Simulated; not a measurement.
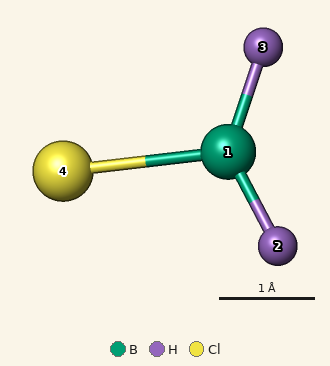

Figure 1. The input geometry (ball-and-stick view, seen at a tilt; atoms are numbered from 1 in the order of the input). Bond lengths as drawn: B–Cl 1.81 Å and B–H 1.18 Å.

Molecular dynamics, with input and output: BH2Cl (part 1 of 3)

The run: molecular dynamics of BH2Cl. Method and program: RKS r2SCANh-D4/6-31G.

It belongs to a series of runs on one base structure; here: dynamics from the last frame of an earlier run. Figures and captions count atoms from 1; the log counts them from 0 in places.

## The program's output
```
Engine: dft, aarch64-unknown-linux-gnu
Functional definition: r2SCANh
  parameter a = 0.1
  parameter k0 = 0.174
  parameter k1 = 0.065
  parameter a1 = 4.9479
  exchange = (1 - a)*r2scan_x(k0 = k0, k1 = k1, a1 = a1) + a*exact_x
  correlation = r2scan_c
352 factors; integrals over basis functions are off by at most 2.4e-4 eV
mean field evaluation 1: about -13229.0641 eV, gradient 6.7e0 eV
mean field evaluation 2: about -13229.1875 eV, gradient 3.5e0 eV
mean field evaluation 4: about -13229.2224 eV, gradient 4.0e-1 eV
mean field evaluation 8: about -13229.2202 eV, gradient 3.8e-4 eV
mean field -13229.22019270 eV, -486.1648749944 hartree, gradient 3.1e-5 eV, S^2 0.000000; 0 other end points of the search recorded, 0 dependent functions left out
the calculation of the forces begins
reference -13229.22019764 eV, -486.1648751756 hartree; 12, 12 occupied and 14, 14 virtual orbitals, 352 factors
md step     0: t =     0.00 fs  T =   400.0 K  F+E_penalty+E_count = -13229.22942541 eV  E_kin = 0.103408 eV  conserved = -13229.12601741 eV  (19 SCF iters)
these checks for a lower state are left out or cut short: starts, cluster_reference, orbital_swaps, neighbouring_geometries, increment
352 factors; integrals over basis functions are off by at most 2.4e-4 eV
mean field evaluation 16: about -13229.2201 eV, gradient 2.5e-5 eV
mean field -13229.22005750 eV, -486.1648700256 hartree, gradient 2.5e-5 eV, S^2 0.000000; 0 other end points of the search recorded, 0 dependent functions left out
the calculation of the forces begins
reference -13229.22006243 eV, -486.1648702069 hartree; 12, 12 occupied and 14, 14 virtual orbitals, 352 factors
md step     1: t =     0.25 fs  T =   399.5 K  F+E_penalty+E_count = -13229.22928959 eV  E_kin = 0.103273 eV  conserved = -13229.12601656 eV  (17 SCF iters)
[... from here on the SCF iterations and repeated set-up lines of each step are left out, up to the last step ...]
md step     2: t =     0.50 fs  T =   398.5 K  F+E_penalty+E_count = -13229.22902509 eV  E_kin = 0.103009 eV  conserved = -13229.12601562 eV  (17 SCF iters)
md step     3: t =     0.75 fs  T =   397.0 K  F+E_penalty+E_count = -13229.22864697 eV  E_kin = 0.102632 eV  conserved = -13229.12601460 eV  (17 SCF iters)
md step     4: t =     1.00 fs  T =   395.2 K  F+E_penalty+E_count = -13229.22817157 eV  E_kin = 0.102158 eV  conserved = -13229.12601351 eV  (17 SCF iters)
md step     5: t =     1.25 fs  T =   393.0 K  F+E_penalty+E_count = -13229.22761637 eV  E_kin = 0.101604 eV  conserved = -13229.12601236 eV  (17 SCF iters)
md step     6: t =     1.50 fs  T =   390.6 K  F+E_penalty+E_count = -13229.22699986 eV  E_kin = 0.100989 eV  conserved = -13229.12601120 eV  (17 SCF iters)
md step     7: t =     1.75 fs  T =   388.1 K  F+E_penalty+E_count = -13229.22634104 eV  E_kin = 0.100331 eV  conserved = -13229.12600987 eV  (17 SCF iters)
md step     8: t =     2.00 fs  T =   385.5 K  F+E_penalty+E_count = -13229.22565987 eV  E_kin = 0.099651 eV  conserved = -13229.12600862 eV  (17 SCF iters)
md step     9: t =     2.25 fs  T =   382.8 K  F+E_penalty+E_count = -13229.22497621 eV  E_kin = 0.098969 eV  conserved = -13229.12600737 eV  (17 SCF iters)
md step    10: t =     2.50 fs  T =   380.3 K  F+E_penalty+E_count = -13229.22430997 eV  E_kin = 0.098304 eV  conserved = -13229.12600608 eV  (17 SCF iters)
md step    11: t =     2.75 fs  T =   377.8 K  F+E_penalty+E_count = -13229.22368092 eV  E_kin = 0.097676 eV  conserved = -13229.12600488 eV  (17 SCF iters)
md step    12: t =     3.00 fs  T =   375.6 K  F+E_penalty+E_count = -13229.22310808 eV  E_kin = 0.097104 eV  conserved = -13229.12600374 eV  (17 SCF iters)
md step    13: t =     3.25 fs  T =   373.7 K  F+E_penalty+E_count = -13229.22260963 eV  E_kin = 0.096607 eV  conserved = -13229.12600267 eV  (15 SCF iters)
md step    14: t =     3.50 fs  T =   372.1 K  F+E_penalty+E_count = -13229.22220255 eV  E_kin = 0.096201 eV  conserved = -13229.12600169 eV  (15 SCF iters)
md step    15: t =     3.75 fs  T =   371.0 K  F+E_penalty+E_count = -13229.22190239 eV  E_kin = 0.095902 eV  conserved = -13229.12600083 eV  (15 SCF iters)
md step    16: t =     4.00 fs  T =   370.3 K  F+E_penalty+E_count = -13229.22172289 eV  E_kin = 0.095723 eV  conserved = -13229.12600009 eV  (15 SCF iters)
md step    17: t =     4.25 fs  T =   370.1 K  F+E_penalty+E_count = -13229.22167584 eV  E_kin = 0.095676 eV  conserved = -13229.12599948 eV  (15 SCF iters)
md step    18: t =     4.50 fs  T =   370.5 K  F+E_penalty+E_count = -13229.22177078 eV  E_kin = 0.095772 eV  conserved = -13229.12599903 eV  (15 SCF iters)
md step    19: t =     4.75 fs  T =   371.4 K  F+E_penalty+E_count = -13229.22201483 eV  E_kin = 0.096016 eV  conserved = -13229.12599875 eV  (15 SCF iters)
md step    20: t =     5.00 fs  T =   372.9 K  F+E_penalty+E_count = -13229.22241251 eV  E_kin = 0.096414 eV  conserved = -13229.12599864 eV  (15 SCF iters)
md step    21: t =     5.25 fs  T =   375.1 K  F+E_penalty+E_count = -13229.22296566 eV  E_kin = 0.096967 eV  conserved = -13229.12599870 eV  (15 SCF iters)
md step    22: t =     5.50 fs  T =   377.8 K  F+E_penalty+E_count = -13229.22367335 eV  E_kin = 0.097674 eV  conserved = -13229.12599894 eV  (15 SCF iters)
md step    23: t =     5.75 fs  T =   381.1 K  F+E_penalty+E_count = -13229.22453183 eV  E_kin = 0.098532 eV  conserved = -13229.12599936 eV  (19 SCF iters)
md step    24: t =     6.00 fs  T =   385.0 K  F+E_penalty+E_count = -13229.22553459 eV  E_kin = 0.099535 eV  conserved = -13229.12599995 eV  (15 SCF iters)
md step    25: t =     6.25 fs  T =   389.4 K  F+E_penalty+E_count = -13229.22667244 eV  E_kin = 0.100672 eV  conserved = -13229.12600073 eV  (15 SCF iters)
md step    26: t =     6.50 fs  T =   394.3 K  F+E_penalty+E_count = -13229.22793351 eV  E_kin = 0.101932 eV  conserved = -13229.12600164 eV  (15 SCF iters)
md step    27: t =     6.75 fs  T =   399.6 K  F+E_penalty+E_count = -13229.22930360 eV  E_kin = 0.103301 eV  conserved = -13229.12600269 eV  (15 SCF iters)
md step    28: t =     7.00 fs  T =   405.2 K  F+E_penalty+E_count = -13229.23076623 eV  E_kin = 0.104762 eV  conserved = -13229.12600386 eV  (15 SCF iters)
md step    29: t =     7.25 fs  T =   411.2 K  F+E_penalty+E_count = -13229.23230296 eV  E_kin = 0.106298 eV  conserved = -13229.12600515 eV  (15 SCF iters)
md step    30: t =     7.50 fs  T =   417.3 K  F+E_penalty+E_count = -13229.23389363 eV  E_kin = 0.107887 eV  conserved = -13229.12600652 eV  (15 SCF iters)
md step    31: t =     7.75 fs  T =   423.6 K  F+E_penalty+E_count = -13229.23551666 eV  E_kin = 0.109509 eV  conserved = -13229.12600797 eV  (15 SCF iters)
md step    32: t =     8.00 fs  T =   429.9 K  F+E_penalty+E_count = -13229.23714938 eV  E_kin = 0.111140 eV  conserved = -13229.12600946 eV  (15 SCF iters)
md step    33: t =     8.25 fs  T =   436.2 K  F+E_penalty+E_count = -13229.23876837 eV  E_kin = 0.112757 eV  conserved = -13229.12601099 eV  (15 SCF iters)
md step    34: t =     8.50 fs  T =   442.3 K  F+E_penalty+E_count = -13229.24034965 eV  E_kin = 0.114337 eV  conserved = -13229.12601240 eV  (15 SCF iters)
md step    35: t =     8.75 fs  T =   448.1 K  F+E_penalty+E_count = -13229.24186954 eV  E_kin = 0.115856 eV  conserved = -13229.12601391 eV  (15 SCF iters)
md step    36: t =     9.00 fs  T =   453.7 K  F+E_penalty+E_count = -13229.24330425 eV  E_kin = 0.117289 eV  conserved = -13229.12601538 eV  (15 SCF iters)
md step    37: t =     9.25 fs  T =   458.8 K  F+E_penalty+E_count = -13229.24463072 eV  E_kin = 0.118614 eV  conserved = -13229.12601679 eV  (15 SCF iters)
md step    38: t =     9.50 fs  T =   463.4 K  F+E_penalty+E_count = -13229.24582680 eV  E_kin = 0.119809 eV  conserved = -13229.12601812 eV  (18 SCF iters)
md step    39: t =     9.75 fs  T =   467.5 K  F+E_penalty+E_count = -13229.24687153 eV  E_kin = 0.120852 eV  conserved = -13229.12601935 eV  (18 SCF iters)
md step    40: t =    10.00 fs  T =   470.9 K  F+E_penalty+E_count = -13229.24774546 eV  E_kin = 0.121725 eV  conserved = -13229.12602052 eV  (18 SCF iters)
md step    41: t =    10.25 fs  T =   473.5 K  F+E_penalty+E_count = -13229.24843072 eV  E_kin = 0.122409 eV  conserved = -13229.12602152 eV  (18 SCF iters)
md step    42: t =    10.50 fs  T =   475.4 K  F+E_penalty+E_count = -13229.24891151 eV  E_kin = 0.122889 eV  conserved = -13229.12602239 eV  (18 SCF iters)
md step    43: t =    10.75 fs  T =   476.4 K  F+E_penalty+E_count = -13229.24917407 eV  E_kin = 0.123151 eV  conserved = -13229.12602311 eV  (18 SCF iters)
md step    44: t =    11.00 fs  T =   476.5 K  F+E_penalty+E_count = -13229.24920687 eV  E_kin = 0.123183 eV  conserved = -13229.12602368 eV  (18 SCF iters)
md step    45: t =    11.25 fs  T =   475.7 K  F+E_penalty+E_count = -13229.24900072 eV  E_kin = 0.122977 eV  conserved = -13229.12602405 eV  (18 SCF iters)
md step    46: t =    11.50 fs  T =   473.9 K  F+E_penalty+E_count = -13229.24854900 eV  E_kin = 0.122525 eV  conserved = -13229.12602432 eV  (18 SCF iters)
md step    47: t =    11.75 fs  T =   471.2 K  F+E_penalty+E_count = -13229.24784744 eV  E_kin = 0.121823 eV  conserved = -13229.12602443 eV  (19 SCF iters)
md step    48: t =    12.00 fs  T =   467.5 K  F+E_penalty+E_count = -13229.24689430 eV  E_kin = 0.120870 eV  conserved = -13229.12602439 eV  (18 SCF iters)
md step    49: t =    12.25 fs  T =   462.9 K  F+E_penalty+E_count = -13229.24569037 eV  E_kin = 0.119666 eV  conserved = -13229.12602419 eV  (18 SCF iters)
md step    50: t =    12.50 fs  T =   457.3 K  F+E_penalty+E_count = -13229.24423889 eV  E_kin = 0.118215 eV  conserved = -13229.12602384 eV  (18 SCF iters)
md step    51: t =    12.75 fs  T =   450.7 K  F+E_penalty+E_count = -13229.24254548 eV  E_kin = 0.116522 eV  conserved = -13229.12602333 eV  (18 SCF iters)
md step    52: t =    13.00 fs  T =   443.3 K  F+E_penalty+E_count = -13229.24061813 eV  E_kin = 0.114595 eV  conserved = -13229.12602270 eV  (18 SCF iters)
md step    53: t =    13.25 fs  T =   435.0 K  F+E_penalty+E_count = -13229.23846699 eV  E_kin = 0.112445 eV  conserved = -13229.12602194 eV  (18 SCF iters)
md step    54: t =    13.50 fs  T =   425.8 K  F+E_penalty+E_count = -13229.23610432 eV  E_kin = 0.110083 eV  conserved = -13229.12602106 eV  (18 SCF iters)
md step    55: t =    13.75 fs  T =   415.9 K  F+E_penalty+E_count = -13229.23354433 eV  E_kin = 0.107524 eV  conserved = -13229.12602006 eV  (18 SCF iters)
md step    56: t =    14.00 fs  T =   405.3 K  F+E_penalty+E_count = -13229.23080301 eV  E_kin = 0.104784 eV  conserved = -13229.12601897 eV  (18 SCF iters)
md step    57: t =    14.25 fs  T =   394.1 K  F+E_penalty+E_count = -13229.22789799 eV  E_kin = 0.101880 eV  conserved = -13229.12601778 eV  (18 SCF iters)
md step    58: t =    14.50 fs  T =   382.3 K  F+E_penalty+E_count = -13229.22484837 eV  E_kin = 0.098832 eV  conserved = -13229.12601652 eV  (18 SCF iters)
md step    59: t =    14.75 fs  T =   370.0 K  F+E_penalty+E_count = -13229.22167450 eV  E_kin = 0.095659 eV  conserved = -13229.12601518 eV  (18 SCF iters)
md step    60: t =    15.00 fs  T =   357.4 K  F+E_penalty+E_count = -13229.21839783 eV  E_kin = 0.092384 eV  conserved = -13229.12601381 eV  (15 SCF iters)
md step    61: t =    15.25 fs  T =   344.4 K  F+E_penalty+E_count = -13229.21504069 eV  E_kin = 0.089028 eV  conserved = -13229.12601240 eV  (15 SCF iters)
md step    62: t =    15.50 fs  T =   331.2 K  F+E_penalty+E_count = -13229.21162611 eV  E_kin = 0.085615 eV  conserved = -13229.12601095 eV  (15 SCF iters)
md step    63: t =    15.75 fs  T =   317.8 K  F+E_penalty+E_count = -13229.20817758 eV  E_kin = 0.082168 eV  conserved = -13229.12600949 eV  (15 SCF iters)
md step    64: t =    16.00 fs  T =   304.5 K  F+E_penalty+E_count = -13229.20471891 eV  E_kin = 0.078711 eV  conserved = -13229.12600802 eV  (15 SCF iters)
md step    65: t =    16.25 fs  T =   291.1 K  F+E_penalty+E_count = -13229.20127396 eV  E_kin = 0.075267 eV  conserved = -13229.12600655 eV  (15 SCF iters)
md step    66: t =    16.50 fs  T =   278.0 K  F+E_penalty+E_count = -13229.19786649 eV  E_kin = 0.071861 eV  conserved = -13229.12600510 eV  (15 SCF iters)
md step    67: t =    16.75 fs  T =   265.0 K  F+E_penalty+E_count = -13229.19451993 eV  E_kin = 0.068516 eV  conserved = -13229.12600369 eV  (15 SCF iters)
md step    68: t =    17.00 fs  T =   252.4 K  F+E_penalty+E_count = -13229.19125720 eV  E_kin = 0.065255 eV  conserved = -13229.12600232 eV  (15 SCF iters)
md step    69: t =    17.25 fs  T =   240.2 K  F+E_penalty+E_count = -13229.18810047 eV  E_kin = 0.062099 eV  conserved = -13229.12600098 eV  (15 SCF iters)
md step    70: t =    17.50 fs  T =   228.5 K  F+E_penalty+E_count = -13229.18507108 eV  E_kin = 0.059071 eV  conserved = -13229.12599975 eV  (19 SCF iters)
md step    71: t =    17.75 fs  T =   217.4 K  F+E_penalty+E_count = -13229.18218920 eV  E_kin = 0.056191 eV  conserved = -13229.12599857 eV  (15 SCF iters)
md step    72: t =    18.00 fs  T =   206.9 K  F+E_penalty+E_count = -13229.17947379 eV  E_kin = 0.053476 eV  conserved = -13229.12599749 eV  (16 SCF iters)
md step    73: t =    18.25 fs  T =   197.1 K  F+E_penalty+E_count = -13229.17694226 eV  E_kin = 0.050946 eV  conserved = -13229.12599642 eV  (16 SCF iters)
md step    74: t =    18.50 fs  T =   188.1 K  F+E_penalty+E_count = -13229.17461072 eV  E_kin = 0.048615 eV  conserved = -13229.12599553 eV  (15 SCF iters)
md step    75: t =    18.75 fs  T =   179.9 K  F+E_penalty+E_count = -13229.17249324 eV  E_kin = 0.046498 eV  conserved = -13229.12599477 eV  (15 SCF iters)
md step    76: t =    19.00 fs  T =   172.6 K  F+E_penalty+E_count = -13229.17060214 eV  E_kin = 0.044608 eV  conserved = -13229.12599413 eV  (15 SCF iters)
md step    77: t =    19.25 fs  T =   166.2 K  F+E_penalty+E_count = -13229.16894772 eV  E_kin = 0.042954 eV  conserved = -13229.12599361 eV  (15 SCF iters)
md step    78: t =    19.50 fs  T =   160.7 K  F+E_penalty+E_count = -13229.16753825 eV  E_kin = 0.041545 eV  conserved = -13229.12599331 eV  (15 SCF iters)
md step    79: t =    19.75 fs  T =   156.2 K  F+E_penalty+E_count = -13229.16637959 eV  E_kin = 0.040387 eV  conserved = -13229.12599307 eV  (15 SCF iters)
md step    80: t =    20.00 fs  T =   152.7 K  F+E_penalty+E_count = -13229.16547553 eV  E_kin = 0.039483 eV  conserved = -13229.12599299 eV  (15 SCF iters)
md step    81: t =    20.25 fs  T =   150.2 K  F+E_penalty+E_count = -13229.16482755 eV  E_kin = 0.038834 eV  conserved = -13229.12599313 eV  (15 SCF iters)
md step    82: t =    20.50 fs  T =   148.7 K  F+E_penalty+E_count = -13229.16443449 eV  E_kin = 0.038441 eV  conserved = -13229.12599334 eV  (15 SCF iters)
md step    83: t =    20.75 fs  T =   148.1 K  F+E_penalty+E_count = -13229.16429308 eV  E_kin = 0.038299 eV  conserved = -13229.12599369 eV  (15 SCF iters)
md step    84: t =    21.00 fs  T =   148.6 K  F+E_penalty+E_count = -13229.16439755 eV  E_kin = 0.038403 eV  conserved = -13229.12599420 eV  (15 SCF iters)
md step    85: t =    21.25 fs  T =   149.9 K  F+E_penalty+E_count = -13229.16473981 eV  E_kin = 0.038745 eV  conserved = -13229.12599485 eV  (15 SCF iters)
md step    86: t =    21.50 fs  T =   152.1 K  F+E_penalty+E_count = -13229.16530942 eV  E_kin = 0.039314 eV  conserved = -13229.12599564 eV  (15 SCF iters)
md step    87: t =    21.75 fs  T =   155.1 K  F+E_penalty+E_count = -13229.16609374 eV  E_kin = 0.040097 eV  conserved = -13229.12599657 eV  (15 SCF iters)
md step    88: t =    22.00 fs  T =   158.9 K  F+E_penalty+E_count = -13229.16707797 eV  E_kin = 0.041080 eV  conserved = -13229.12599762 eV  (15 SCF iters)
md step    89: t =    22.25 fs  T =   163.4 K  F+E_penalty+E_count = -13229.16824532 eV  E_kin = 0.042247 eV  conserved = -13229.12599880 eV  (15 SCF iters)
md step    90: t =    22.50 fs  T =   168.6 K  F+E_penalty+E_count = -13229.16957709 eV  E_kin = 0.043577 eV  conserved = -13229.12600008 eV  (15 SCF iters)
md step    91: t =    22.75 fs  T =   174.3 K  F+E_penalty+E_count = -13229.17105285 eV  E_kin = 0.045051 eV  conserved = -13229.12600139 eV  (15 SCF iters)
md step    92: t =    23.00 fs  T =   180.4 K  F+E_penalty+E_count = -13229.17265084 eV  E_kin = 0.046648 eV  conserved = -13229.12600285 eV  (15 SCF iters)
md step    93: t =    23.25 fs  T =   187.0 K  F+E_penalty+E_count = -13229.17434780 eV  E_kin = 0.048343 eV  conserved = -13229.12600439 eV  (16 SCF iters)
md step    94: t =    23.50 fs  T =   193.8 K  F+E_penalty+E_count = -13229.17611947 eV  E_kin = 0.050113 eV  conserved = -13229.12600597 eV  (16 SCF iters)
md step    95: t =    23.75 fs  T =   200.9 K  F+E_penalty+E_count = -13229.17794080 eV  E_kin = 0.051933 eV  conserved = -13229.12600760 eV  (15 SCF iters)
md step    96: t =    24.00 fs  T =   208.0 K  F+E_penalty+E_count = -13229.17978618 eV  E_kin = 0.053777 eV  conserved = -13229.12600924 eV  (19 SCF iters)
md step    97: t =    24.25 fs  T =   215.1 K  F+E_penalty+E_count = -13229.18162977 eV  E_kin = 0.055619 eV  conserved = -13229.12601088 eV  (16 SCF iters)
md step    98: t =    24.50 fs  T =   222.2 K  F+E_penalty+E_count = -13229.18344577 eV  E_kin = 0.057433 eV  conserved = -13229.12601251 eV  (16 SCF iters)
md step    99: t =    24.75 fs  T =   229.0 K  F+E_penalty+E_count = -13229.18520872 eV  E_kin = 0.059195 eV  conserved = -13229.12601408 eV  (16 SCF iters)
md step   100: t =    25.00 fs  T =   235.5 K  F+E_penalty+E_count = -13229.18689392 eV  E_kin = 0.060878 eV  conserved = -13229.12601562 eV  (17 SCF iters)
md step   101: t =    25.25 fs  T =   241.6 K  F+E_penalty+E_count = -13229.18847757 eV  E_kin = 0.062461 eV  conserved = -13229.12601706 eV  (17 SCF iters)
md step   102: t =    25.50 fs  T =   247.2 K  F+E_penalty+E_count = -13229.18993723 eV  E_kin = 0.063919 eV  conserved = -13229.12601841 eV  (17 SCF iters)
md step   103: t =    25.75 fs  T =   252.3 K  F+E_penalty+E_count = -13229.19125213 eV  E_kin = 0.065232 eV  conserved = -13229.12601963 eV  (17 SCF iters)
md step   104: t =    26.00 fs  T =   256.8 K  F+E_penalty+E_count = -13229.19240340 eV  E_kin = 0.066383 eV  conserved = -13229.12602072 eV  (17 SCF iters)
md step   105: t =    26.25 fs  T =   260.5 K  F+E_penalty+E_count = -13229.19337443 eV  E_kin = 0.067353 eV  conserved = -13229.12602164 eV  (17 SCF iters)
md step   106: t =    26.50 fs  T =   263.5 K  F+E_penalty+E_count = -13229.19415110 eV  E_kin = 0.068129 eV  conserved = -13229.12602240 eV  (17 SCF iters)
md step   107: t =    26.75 fs  T =   265.7 K  F+E_penalty+E_count = -13229.19472205 eV  E_kin = 0.068699 eV  conserved = -13229.12602297 eV  (17 SCF iters)
md step   108: t =    27.00 fs  T =   267.1 K  F+E_penalty+E_count = -13229.19507888 eV  E_kin = 0.069056 eV  conserved = -13229.12602335 eV  (17 SCF iters)
md step   109: t =    27.25 fs  T =   267.6 K  F+E_penalty+E_count = -13229.19521634 eV  E_kin = 0.069193 eV  conserved = -13229.12602351 eV  (17 SCF iters)
md step   110: t =    27.50 fs  T =   267.3 K  F+E_penalty+E_count = -13229.19513248 eV  E_kin = 0.069109 eV  conserved = -13229.12602347 eV  (17 SCF iters)
md step   111: t =    27.75 fs  T =   266.2 K  F+E_penalty+E_count = -13229.19482874 eV  E_kin = 0.068806 eV  conserved = -13229.12602320 eV  (17 SCF iters)
```

Time and hardware: the r2SCANh-D4/6-31G dynamics run behind this (4 atoms in its input) took 3.5 min on one thread of Arm Neoverse V1, with a peak memory of 0.084 GiB. The command was `dft run input.yaml --threads 1 --pin off --max-ram 2048MiB --backend cpu --events-out ev --progress --plain --runs-dir out`. The host was shared with other jobs. The program was a development build.
